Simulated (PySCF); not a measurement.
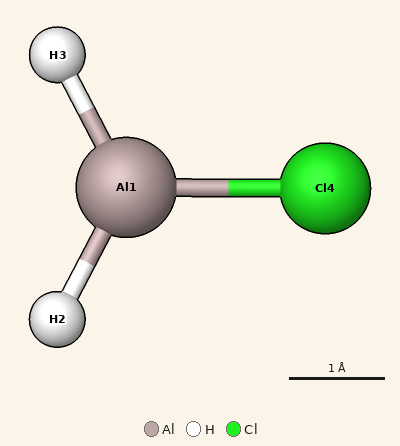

The input geometry of run 1 (ball-and-stick view, seen on its broad side; atoms are numbered from 1 in the order of the input). Sticks mark near contacts.

# AlH$_{2}$Cl: a changed input and its effect

System: AlH$_{2}$Cl.
Method of run 1: RKS PBE0-D4/def2-TZVPP, density fitting (PySCF 2.14.0).

The geometry comes from this level: PBE0-D4/def2-TZVP. Text and figures count atoms from 1; the logs count them from 0 in places.

### The input, run 1
```python
import json, numpy as np
from pyscf import gto, scf, dft, mp, cc
EV, BOHR = 27.211386245988, 0.529177210903
mol = gto.M(atom="""
Al -0.839585 -0.316435 -0.474749
H -0.544069 0.221855 -1.925571
H -0.843513 -1.835541 -0.057099
Cl -1.261260 1.098046 1.015332
""", basis="def2-tzvpp", charge=0, spin=0, max_memory=7225, verbose=0)
def mean_field(mol, dm=None):
    mf = dft.RKS(mol, xc="pbe0").density_fit()
    mf.conv_tol = 1e-9; mf.grids.level = 4
    mf.kernel(dm0=dm)
    if not mf.converged: mf = mf.newton().run(mf.mo_coeff, mf.mo_occ)
    assert mf.converged
    return mf
def d4(mol):
    from pyscf.dispersion.dftd4 import DFTD4Dispersion
    real = gto.M(atom=[(mol.atom_pure_symbol(i), mol.atom_coord(i)) for i in range(4)], unit='B', charge=mol.charge, spin=None, basis='def2-svp', verbose=0)
    r = DFTD4Dispersion(real, xc="pbe0", atm=True).get_dispersion(grad=True); return r["energy"], r["gradient"]
def energy_and_gradient(mol, dm=None):
    mf = mean_field(mol, dm); e, g = d4(mol)
    return mf, (mf.e_tot + e) * EV, (mf.nuc_grad_method().kernel()[:4] + g) * EV / BOHR
out = {}
mf = mean_field(mol); e = d4(mol)[0]
out.update(energy=(mf.e_tot + e) * EV, converged=True, dispersion=e * EV)
out['s2'] = mf.spin_square()[0]; out['nelec'] = mol.nelec
print(f"Total energy {out['energy']:.6f} eV, <S^2> {out['s2']:.4f}")
json.dump(out, open("out.json", "w"), default=float)
```

Command:
```bash
OMP_NUM_THREADS=4 python run.py
```

Hardware: 4 threads of AMD EPYC, 23 GiB of memory available, shared host.

### Output (run 1)
```
Total energy -19146.860218 eV, <S^2> 0.0000
```

For run 2 the input was changed thus:
```diff
-    mf = dft.RKS(mol, xc="pbe0").density_fit()
+    mf = dft.RKS(mol, xc="pbe").density_fit()
-    r = DFTD4Dispersion(real, xc="pbe0", atm=True).get_dispersion(grad=True); return r["energy"], r["gradient"]
+    r = DFTD4Dispersion(real, xc="pbe", atm=True).get_dispersion(grad=True); return r["energy"], r["gradient"]
```

What does this change do to the results?

The total energies belong to different models, so their difference says nothing on which is more stable or more accurate. The functional changes from PBE0 to PBE.

### Output (run 2)
```
Total energy -19145.131071 eV, <S^2> 0.0000
```

### The two runs side by side

```csv
quantity,run 1,run 2
outcome,converged,converged
total energy (hartree),−703.634135,−703.570590
basis functions,112,112
wall time (shared host),1.3 s,1.5 s
```
